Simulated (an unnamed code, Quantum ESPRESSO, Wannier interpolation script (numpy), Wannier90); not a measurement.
# 2H PtSe2 monolayer in the unnamed code and in Quantum ESPRESSO with Wannier90, part 2 of 2

The same cell of 2H PtSe2 monolayer goes through two programs. Which numbers are robust?

unnamed code, and Quantum ESPRESSO with Wannier90; PBE, plane waves, spinors with spin–orbit coupling; Wannier interpolation.

So far, spin Hall conductivity: step 7 (interpolation on dense meshes) 0.267.

**8. SCF on spinors, Quantum ESPRESSO**

Level of this step: PBE plane-wave DFT on spinors with spin-orbit coupling, PseudoDojo norm-conserving fully relativistic potentials (Quantum ESPRESSO).

The second program starts from the same cell.

Input file scf.in:

```
&control
  calculation = 'scf', prefix = 'w', outdir = './tmp', pseudo_dir = './pseudo'
/
&system
  ibrav = 0, nat = 3, ntyp = 2
  ecutwfc = 73
  occupations = 'smearing', smearing = 'mp', degauss = 0.009996
  nbnd = 59
  noncolin = .true., lspinorb = .true.
/
&electrons
  conv_thr = 1e-09, mixing_beta = 0.4, mixing_mode = 'plain', electron_maxstep = 100
/
CELL_PARAMETERS angstrom
 3.65205992 0.00000000 -0.00000000
 -1.82602996 3.16277667 -0.00000000
 -0.00000000 -0.00000000 16.32000000
ATOMIC_SPECIES
 Pt 1.0 Pt.upf
 Se 1.0 Se.upf
ATOMIC_POSITIONS crystal
 Pt -0.00000000 -0.00000000 0.50000000
 Se 0.33333333 0.66666667 0.58952969
 Se 0.33333333 0.66666667 0.41047031
K_POINTS automatic
 5 5 1 0 0 0
```

Started as:

```console
> OMP_NUM_THREADS=1 mpirun -n 4 pw.x -nk 4 -in scf.in > scf.out
```

Log:

```text
[excerpt: banner, timings and solver notes left out]
Program PWSCF v.7.5 starts
     bravais-lattice index     =            0
     lattice parameter (alat)  =       6.9014  a.u.
     unit-cell volume          =    1272.1056 (a.u.)^3
     number of atoms/cell      =            3
     number of atomic types    =            2
     number of electrons       =        50.00
     number of Kohn-Sham states=           59
[...]
Called by electrons:
     Called by c_bands:
     Called by *egterg:
     Called by h_psi:
     General routines
     Parallel routines
=------------------------------------------------------------------------------=
   JOB DONE.
=------------------------------------------------------------------------------=
=------------------------------------------------------------------------------=
   JOB DONE.
=------------------------------------------------------------------------------=
[key lines of the parts left out:]
!    total energy              =    -746.46578764 Ry
the Fermi energy is     1.2242 ev
convergence has been achieved in  11 iterations
```

Numbers from this step:

```yaml
fermi_energy: 1.224 eV
```

The run, held to time reversal, converged; its Fermi energy lies at 1.22 eV on this program's zero.

**9. Non-self-consistent run**

This interface needs every point of a uniform mesh, without symmetry, and many empty states for the outer window.

Input file nscf.in:

```
&control
  calculation = 'nscf', prefix = 'w', outdir = './tmp', pseudo_dir = './pseudo', verbosity = 'low'
/
&system
  ibrav = 0, nat = 3, ntyp = 2
  ecutwfc = 73
  occupations = 'smearing', smearing = 'mp', degauss = 0.009996
  nbnd = 122
  noncolin = .true., lspinorb = .true.
  nosym = .true., noinv = .true.
/
&electrons
  conv_thr = 1e-09, mixing_beta = 0.4, mixing_mode = 'plain', electron_maxstep = 100, diago_full_acc = .true.
/
CELL_PARAMETERS angstrom
 3.65205992 0.00000000 -0.00000000
 -1.82602996 3.16277667 -0.00000000
 -0.00000000 -0.00000000 16.32000000
ATOMIC_SPECIES
 Pt 1.0 Pt.upf
 Se 1.0 Se.upf
ATOMIC_POSITIONS crystal
 Pt -0.00000000 -0.00000000 0.50000000
 Se 0.33333333 0.66666667 0.58952969
 Se 0.33333333 0.66666667 0.41047031
K_POINTS crystal
16
 0.0000000000 0.0000000000 0.0000000000 0.06250000
 0.0000000000 0.2500000000 0.0000000000 0.06250000
 0.0000000000 0.5000000000 0.0000000000 0.06250000
 ... (the rest of the uniform mesh)
```

Started as:

```console
> OMP_NUM_THREADS=1 mpirun -n 4 pw.x -nk 4 -in nscf.in > nscf.out
```

Log:

```text
[excerpt: banner, timings and solver notes left out]
[banner, memory and clock lines left out]
     bravais-lattice index     =            0
     lattice parameter (alat)  =       6.9014  a.u.
     unit-cell volume          =    1272.1056 (a.u.)^3
     number of atoms/cell      =            3
     number of atomic types    =            2
     number of electrons       =        50.00
     number of Kohn-Sham states=          122
     kinetic-energy cutoff     =      73.0000  Ry
     charge density cutoff     =     292.0000  Ry
[...]
13.8612  13.8743  13.9797  13.9807  14.9206  15.1036  15.4616  15.4628
    16.2920  16.4762  16.8113  16.8887  16.9709  16.9939  17.2789  17.3545
    17.5435  17.5460  18.1502  18.2581  18.2689  18.2897  18.6321  18.6336
    19.2065  19.2308  19.6970  19.7399  20.4790  20.4947  20.6069  20.6202
    20.9350  20.9458
     the Fermi energy is     1.2535 ev
     (compare with:     1.2242 eV, computed in scf)
     XML data file, pseudopotentials, collected wavefunctions
```

Hardware: 4 MPI ranks.

**10. The interface to Wannier90**

Overlaps between neighbouring points give spreads and the position operator; the spin matrices serve the spin current.

Input file pw2wan.in:

```
&inputpp
  outdir = './tmp', prefix = 'w', seedname = 'w'
  write_mmn = .true., write_amn = .true., write_spn = .true., spn_formatted = .true.
/
```

Started as:

```console
> OMP_NUM_THREADS=1 mpirun -n 4 pw2wannier90.x -in pw2wan.in > pw2wannier90.out
```

Log:

```text
[excerpt: banner, timings and solver notes left out]
[banner, memory and clock lines left out]
     Reading nscf_save data
     ./tmp/w.save/
     IMPORTANT: XC functional enforced from input :
     Exchange-correlation= PBE
                           (   1   4   3   4   0   0   0)
     Any further DFT definition will be discarded
     Please, verify this is what you really want
     Reading collected, re-writing distributed wavefunctions
      Spin CASE ( non-collinear )
  Wannier mode is: standalone
  -----------------
  *** Reading nnkp
  -----------------
[...]
0.000000   -0.000000    2.234355  2  1  1    1.000000
[... cut ...]
  *** Compute  A projections
  Number of local k points =       16
  AMN calculated
  ---------------
  *** Compute  M
  ---------------
  Number of local k points =       16
  MMN calculated
  ------------------
  *** Compute  Spin
  ------------------
  Number of local k points =       16
  SPIN calculated
  *** Orbital terms are not computed
  *** SHC terms are not computed
  ----------------
  *** Write bands
  ----------------
  *** Plot info is not printed
  *** Parity info is not printed
  ------------
  *** Stop pp
  ------------
     Internal routines:
     Internal routines:
```

The job ended (4 MPI ranks).

**11. Wannier90**

The subspace is chosen for smoothness across the zone with the frozen states kept; with no localisation steps the functions are the projections of the trial orbitals on that subspace.

Input file w.win:

```
num_wann = 28
num_bands = 94
exclude_bands = 1-28
dis_win_max = 20.22
dis_froz_max = 3.64
dis_num_iter = 100
dis_conv_tol = 1e-7
dis_mix_ratio = 0.8
num_iter = 0
conv_tol = 1e-6
conv_window = 4
num_print_cycles = 50
guiding_centres = true
spinors = true
spn_formatted = true
write_u_matrices = true
begin projections
f=-0.000000,-0.000000,0.500000:s;d
f=0.333333,0.666667,0.589530:s;p
f=0.333333,0.666667,0.410470:s;p
end projections
begin unit_cell_cart
ang
 3.65205992 0.00000000 -0.00000000
 -1.82602996 3.16277667 -0.00000000
 -0.00000000 -0.00000000 16.32000000
end unit_cell_cart
begin atoms_frac
Pt -0.00000000 -0.00000000 0.50000000
Se 0.33333333 0.66666667 0.58952969
Se 0.33333333 0.66666667 0.41047031
end atoms_frac
mp_grid = 4 4 1
begin kpoints
 0.0000000000 0.0000000000 0.0000000000
 0.0000000000 0.2500000000 0.0000000000
 0.0000000000 0.5000000000 0.0000000000
 ... (the rest of the uniform mesh)
end kpoints
```

Started as:

```console
> OMP_NUM_THREADS=1 mpirun -n 4 wannier90.x w > wannier90.out
```

Log:

```text
[excerpt: banners, tables of k-points and intermediate centres left out]
                                    SYSTEM
                                    ------
                              Lattice Vectors (Ang)
                    a_1     3.652060   0.000000  -0.000000
                    a_2    -1.826030   3.162777  -0.000000
                    a_3    -0.000000  -0.000000  16.320000
                   Unit Cell Volume:     188.50661  (Ang^3)
                        Reciprocal-Space Vectors (Ang^-1)
                    b_1     1.720450   0.993302   0.000000
[...]
 All done: wannier90 exiting
```

Numbers from this step:

```yaml
gauge_invariant_spread: 30.49 Å²
diagonal_spread: 0.02445 Å²
off_diagonal_spread: 10.08 Å²
total_spread: 40.59 Å²
```

Interpolated by postw90 (geninterp) along a path through the zone, the model misses the run's bands near the Fermi energy by 20 meV r.m.s. (81 meV at most).

**12. Interpolation on dense meshes**

The same sums are made on Wannier90's model.

A script takes Wannier90's subspace and gauge as they are, with no iterations of its own, and reads the exact spin matrices. Pairs of states closer than 0.02 eV are damped in the spin and orbital sums (the key broadening serves the optics alone). Meshes are rounded to multiples of the Wannier mesh, and the results are averaged over the point group, which imposes its zeros and equalities. The cell holds 16.3 Å along the normal, vacuum included. Logs give S/cm of that cell; tables and results give the sheet's conductance, and components with a current or field along the normal have no meaning.

Input file berry.in:

```
seed = w
model = wannier90
reduce_mesh = true
fermi_energy = 1.22424
temperature = 100
threads = 4
electrons = 22
meshes = 52 52 1  112 112 1  164 164 1
outer_window = -14.04 20.22
frozen_window = -14.04 3.64
broadening = 0.2
plane = -0.5 -0.5 -0.0  1 0 0  0 1 0
plane_points = 61
node_window = 0.2
node_mesh = 14
```

Started as:

```console
> python berry.py berry.in
```

Log:

```text
Wannier interpolation of Berry-phase quantities

 bands 94, functions 28, k-points 16 (4 4 1), neighbours 8
 states in the outer window: 84 to 92; frozen: 26 to 26
 subspace: Omega_I = 30.4857 A^2 [...]; least singular value of the projections 3.95e-01; [...]; share on the trial orbitals 0.9674
 total spread 40.5886 A^2
   n      centre (A)                     spread (A^2)
   1    0.0000    0.0000    8.1600     1.8654
   2    0.0000    0.0000    8.1600     1.8654
   3    0.0000    0.0000    8.1600     1.0129
   4    0.0000    0.0000    8.1600     1.0129
   5    0.0000   -0.0014    8.1600     0.9889
   6    0.0000   -0.0014    8.1600     0.9889
[...]
sums are averaged over 24 operations of the point group (12 with time reversal)
 Fermi level of the model for 22 electrons at 100 K: 1.2657 eV (+42 meV from the typed one)
 model ready after 1 s

 anomalous Hall conductivity at the Fermi level (S/cm)
   mesh            T = 0: yz          zx          xy    |  T: yz          zx          xy       seconds   points summed
   52   52    1          0.0         0.0         0.0  |         0.0         0.0         0.0       1.0      2704
  112  112    1          0.0         0.0         0.0  |         0.0         0.0         0.0       0.5      1280
  164  164    1          0.0         0.0         0.0  |         0.0         0.0         0.0       0.9      2576
 mesh 52 52 1: spin Hall z:xy x:yz y:zx      74.3     -14.5      42.3; orbital     794.4    -252.0     135.5; Nernst   0.000   0.000   0.000
 mesh 112 112 1: spin Hall z:xy x:yz y:zx      73.1     -12.9      42.0; orbital     792.4    -249.6     132.9; Nernst   0.000   0.000   0.000
 mesh 164 164 1: spin Hall z:xy x:yz y:zx      73.8     -12.7      41.8; orbital     793.3    -249.9     132.7; Nernst   0.000   0.000   0.000
 largest part removed by the averaging on the shifted mesh 52 52 1 (noise of model and mesh): ahc 3, shc 3, ohc 4

 at the Fermi level, T = 100 K: states below 21.999, density of states 2.909 /eV a cell
[...]
plasma energies xx yy zz (eV):    2.496    2.496    0.000
[...]
spin Hall conductivity ((hbar/e) S/cm); rows current, columns field
   x         0.0        0.0        0.0
             0.0        0.0      -12.7
             0.0      -41.8        0.0
   y         0.0        0.0       12.7
             0.0        0.0        0.0
            41.8        0.0        0.0
   z         0.0       73.8        0.0
           -73.8        0.0        0.0
             0.0        0.0        0.0
 orbital (atom-centred) Hall conductivity ((hbar/e) S/cm); rows current, columns field
   x         0.0        0.0        0.0
             0.0        0.0     -249.9
             0.0     -132.7        0.0
   y         0.0        0.0      249.9
             0.0        0.0        0.0
           132.7        0.0        0.0
   z         0.0      793.3        0.0
          -793.3        0.0        0.0
             0.0        0.0        0.0
[...]
curvature map on 61 x 61 points: largest |Omega| x y z (A^2)        0.0        0.0       32.7

 touching points of neighbouring bands within 0.2 eV: 7 found (0 s; the search isn't exhaustive)
    k (fractional)              lower band  E-EF (eV)  Chern number
  -0.1030   0.2244   0.0000       22      -0.152 line or unresolved
   0.2244  -0.1030   0.0000       22      -0.152 line or unresolved
   0.1892  -0.1892   0.0000       21      -0.140 line or unresolved
  -0.1882   0.1882   0.0000       21      -0.138 line or unresolved
   0.2456  -0.2456   0.0000       23      -0.001 line or unresolved
  -0.2239   0.1095   0.0000       22      -0.150 line or unresolved
   0.1095  -0.2239   0.0000       22      -0.150 line or unresolved

 done after 5 s
```

Elapsed: 5 s, on 4 threads; peak memory 0.14 GiB; 12 s of CPU time.

Counting electrons on the dense mesh moves the Fermi energy by +42 meV from the typed one; the mesh and smearing of the self-consistent run and the miss of the model all enter. All sums of the script use the moved value.

The model follows the run's bands within 1.5 eV of the Fermi energy to 20 meV r.m.s. and 81 meV at worst, inside the 50 and 400 meV that were set as limits.

On the meshes from coarse to fine the spin Hall component z:xy at 100 K reads 0.313, 0.308 and 0.311 (hbar/e) e²/h. The last step changes it by under 1 %, so at the Fermi energy the sum has settled for this model.

**13. Side by side**

Potentials: PAW in the unnamed code, norm-conserving in Quantum ESPRESSO. Cutoffs 420 and 993.2 eV, self-consistent meshes 7×7×1 and 5×5×1, smearing 0.05 and 0.136 eV.

| quantity | unnamed code | Quantum ESPRESSO |
| --- | --- | --- |
| spin Hall conductivity ((hbar/e) e²/h) | 0.267 | 0.311 |
| miss along the path near the Fermi energy, r.m.s. (eV) | 0.03038 | 0.02 |

The runs together. Spin Hall conductivity against shift of the Fermi energy, zero at the neutral filling; values in (hbar/e) e²/h:

| shift of the Fermi energy (eV) | unnamed code | Quantum ESPRESSO |
| --- | --- | --- |
| -1.4 | 0.479 | 0.568 |
| -1.2 | 0.315 | 0.386 |
| -1.0 | 0.257 | 0.322 |
| -0.8 | 0.263 | 0.352 |
| -0.6 | 0.342 | 0.386 |
| -0.4 | 0.2 | 0.305 |
| -0.2 | 0.637 | 0.648 |
| 0.0 | 0.267 | 0.311 |
| 0.2 | 0.678 | 0.753 |
| 0.4 | 0.904 | 1.00 |
| 0.6 | 1.10 | 0.998 |
| 0.8 | 1.35 | 1.18 |
| 1.0 | 1.68 | 0.753 |
| 1.2 | 0.423 | 0.547 |
| 1.4 | -0.037 | -0.036 |

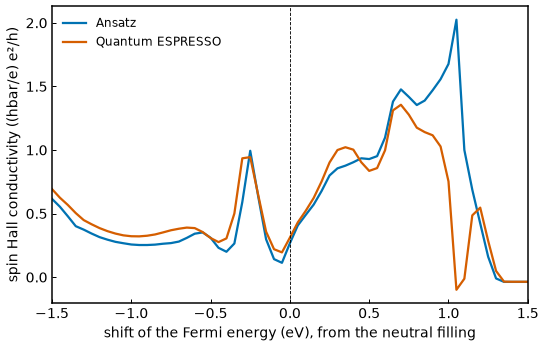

Spin Hall conductivity against shift of the Fermi energy.

**14. Size in conductance quanta**

The log gives 73.8 (ħ/e) × S/cm for a cell 16.32 Å high. A sheet's conductance is that value times the height: 73.8 S/cm × 16.32×10⁻⁸ cm = 1.204×10⁻⁵ S. One quantum is e²/h = 3.874×10⁻⁵ S, so the sheet carries 0.311 (ħ/e) × e²/h, whatever the vacuum.

**15. Results**

```yaml
spin_hall_conductivity_dft: 0.267 (hbar/e) e²/h
spin_hall_conductivity_quantum_espresso: 0.311 (hbar/e) e²/h
```

What this shows: The spin Hall conductivities, 0.267 and 0.311, differ by 14 % of the larger. In doubt for the unnamed code: the spin Hall value (on the coarsest mesh the averaging over the point group removed a part that isn't small against it). Over the scan the two curves (z:xy) lie furthest apart at a shift of 1.05 eV (2.02 against -0.099), which is 105 % of the larger curve's peak. Both models are summed by one script on like meshes, so this tests the states and the Wannier functions, not the sum. The spin operators differ too: projected for the unnamed code, exact for Quantum ESPRESSO. The orbital Hall values in the logs, 3.47 and 3.34, use the same shells but different trial orbitals. Only the intrinsic part is computed; wherever there are carriers, scattering adds side-jump and skew parts of either sign.

[Logs and program files are shortened in this print: banners, set-up blocks, solver, clock and traceback lines can be left out without a mark of their own.]

[Logs are printed without paths, hosts, clocks, repeated set-up lines and the standing remarks that a program may print on its own settings, such as how far it seeks lower states.]

[Hosts, paths, dates, database ids (printed as entryN), source tags and the programs' standing remarks are cut or masked in the printed files.]

[Where a cell is said to come from a database of computed structures, the database is the Materials Project.]

[Lattice constants of own cells that a recipe calls measured were typed without a cited source.]
